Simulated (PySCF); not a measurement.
NMR shielding calculation, with input and output: C$_{3}$H$_{10}$FNSi$_{2}$

The run: NMR shielding calculation of C$_{3}$H$_{10}$FNSi$_{2}$. Method and program: GIAO B97-D/3-21G NMR shielding, non-relativistic, gas phase (PySCF 2.14.0).

The geometry comes from this level: GFN2-xTB. It belongs to a series of runs on one base structure; here: B97-D/3-21G; guess huckel. Figures and captions count atoms from 1; the log counts them from 0 in places.

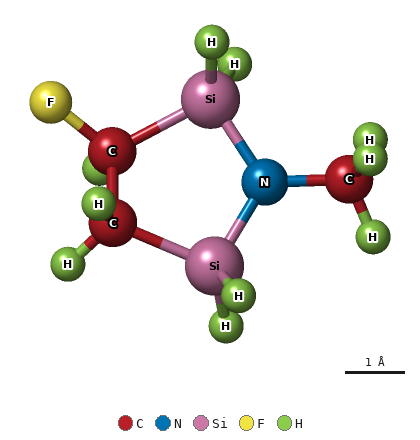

**Figure 1.** The structure (ball-and-stick view, seen at a tilt). Bond lengths as drawn: C–C 1.52 Å, C–F 1.40 Å, C–H 1.09 to 1.10 Å, C–N 1.44 Å, C–Si 1.90 to 1.92 Å, H–Si 1.47 Å and N–Si 1.73 to 1.74 Å.

Summary:

```csv
quantity,value
outcome,converged
total energy,−849.158252 hartree
HOMO,−5.01 eV
LUMO,−0.04 eV
dipole moment,1.70 D
"isotropic shielding, C",124.1 to 186.1 ppm
"isotropic shielding, N",287.0 ppm
"isotropic shielding, Si",472.1 to 472.6 ppm
"isotropic shielding, F",405.4 ppm
"isotropic shielding, H",27.4 to 31.4 ppm
hardware,"1 CPU thread, shared host"
wall time,14 s
peak memory,0.47 GiB
```

Settings chosen away from the usual ones: B97-D/3-21G; guess huckel.

Input file:
```
{"job": {"kind": "nmr", "xc": "B97-D", "basis": "3-21G", "pop": false, "scf": {"guess": "huckel"}}, "charge": 0, "multiplicity": 1}
C      2.172555    -0.847721     0.300685
N      0.845206    -0.323988     0.076762
Si    -0.482921    -1.366577    -0.342935
C     -1.878497    -0.091700    -0.176967
C     -1.284569     1.297290    -0.368256
F     -2.112110     2.258276     0.213359
Si     0.481614     1.344669     0.374037
H      2.328925    -1.091226     1.354883
H      2.920909    -0.111464     0.009427
H      2.324846    -1.752652    -0.285074
H     -0.295730    -1.878694    -1.706942
H     -0.624250    -2.481755     0.600288
H     -2.295717    -0.138885     0.829735
H     -2.705146    -0.268499    -0.864036
H     -1.267947     1.559188    -1.432122
H      1.395471     2.200504    -0.387220
H      0.470366     1.705264     1.794465
```

The first line tells a small driver script what to run in PySCF; the rest is the geometry in Å.

Launched with:
```bash
OMP_NUM_THREADS=1 python <driver script> task.json out
```

What the program printed:
```
final grid: 133792 points
cycle   1  E = -837.9651206807  dE =  8.483e+00  |g| = 6.199e+00  |ddm| = 1.121e+01
cycle   2  E = -813.2601058433  dE =  2.471e+01  |g| = 9.255e+00  |ddm| = 1.663e+01
cycle   3  E = -847.5115819670  dE = -3.425e+01  |g| = 2.522e+00  |ddm| = 1.291e+01
cycle   4  E = -844.4293935384  dE =  3.082e+00  |g| = 3.537e+00  |ddm| = 6.490e+00
cycle   5  E = -849.1253046972  dE = -4.696e+00  |g| = 3.280e-01  |ddm| = 5.397e+00
cycle   6  E = -849.1345239001  dE = -9.219e-03  |g| = 2.960e-01  |ddm| = 7.923e-01
cycle   7  E = -849.1575940453  dE = -2.307e-02  |g| = 5.175e-02  |ddm| = 3.565e-01
cycle   8  E = -849.1581694594  dE = -5.754e-04  |g| = 1.828e-02  |ddm| = 7.469e-02
cycle   9  E = -849.1582467023  dE = -7.724e-05  |g| = 4.968e-03  |ddm| = 2.348e-02
cycle  10  E = -849.1582503602  dE = -3.658e-06  |g| = 3.003e-03  |ddm| = 9.487e-03
cycle  11  E = -849.1582524322  dE = -2.072e-06  |g| = 1.857e-04  |ddm| = 4.377e-03
cycle  12  E = -849.1582524403  dE = -8.131e-09  |g| = 1.154e-04  |ddm| = 3.790e-04
cycle  13  E = -849.1582524437  dE = -3.387e-09  |g| = 1.916e-05  |ddm| = 1.641e-04
cycle  14  E = -849.1582524438  dE = -9.709e-11  |g| = 7.936e-06  |ddm| = 3.399e-05
converged SCF energy = -849.1582524438

GIAO shielding tensors (ppm)
atom      isotropic    diamagn.    paramagn.     s11        s22        s33       span
  0 C      171.443     240.541     -69.098    150.454    157.849    206.026     55.572
  1 N      287.046     320.318     -33.271    248.321    273.009    339.808     91.487
  2 Si     472.619     876.212    -403.592    422.031    457.774    538.053    116.022
  3 C      186.127     250.780     -64.653    161.463    186.429    210.490     49.027
  4 C      124.129     247.801    -123.671     77.739    110.671    183.978    106.239
  5 F      405.389     466.694     -61.305    357.894    391.020    467.252    109.358
  6 Si     472.117     876.078    -403.961    426.325    463.396    526.628    100.303
  7 H       30.086      28.176       1.910     25.012     27.337     37.909     12.897
  8 H       30.407      28.769       1.637     24.750     28.463     38.008     13.258
  9 H       30.467      28.842       1.625     24.690     28.706     38.005     13.315
 10 H       28.260      30.344      -2.084     24.324     25.614     34.842     10.518
 11 H       28.131      30.178      -2.048     24.355     25.577     34.461     10.106
 12 H       31.374      31.737      -0.363     27.535     29.531     37.054      9.519
 13 H       31.308      31.721      -0.413     26.429     28.471     39.025     12.595
 14 H       27.382      30.778      -3.397     24.406     27.847     29.893      5.487
 15 H       28.429      30.280      -1.851     24.569     26.089     34.630     10.061
 16 H       28.129      29.998      -1.869     24.547     25.410     34.431      9.884
```

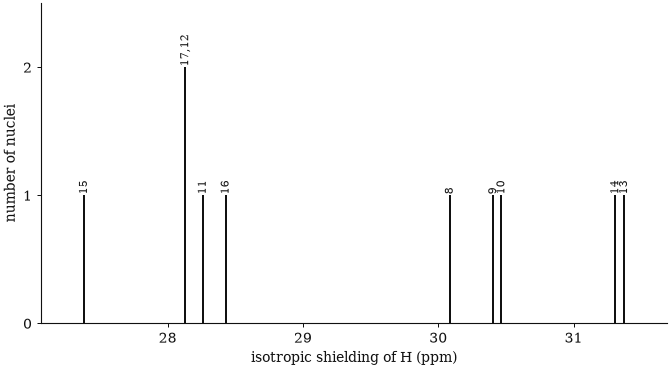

**Figure 2.** Isotropic shieldings of the hydrogen nuclei in this fixed geometry, labelled by atom number; shielding grows to the right, so chemical shift grows to the left. The least shielded is H15 (27.4 ppm), the most shielded H13 (31.4 ppm).

Hardware: one thread of Arm Neoverse V1. The machine was shared with other jobs.
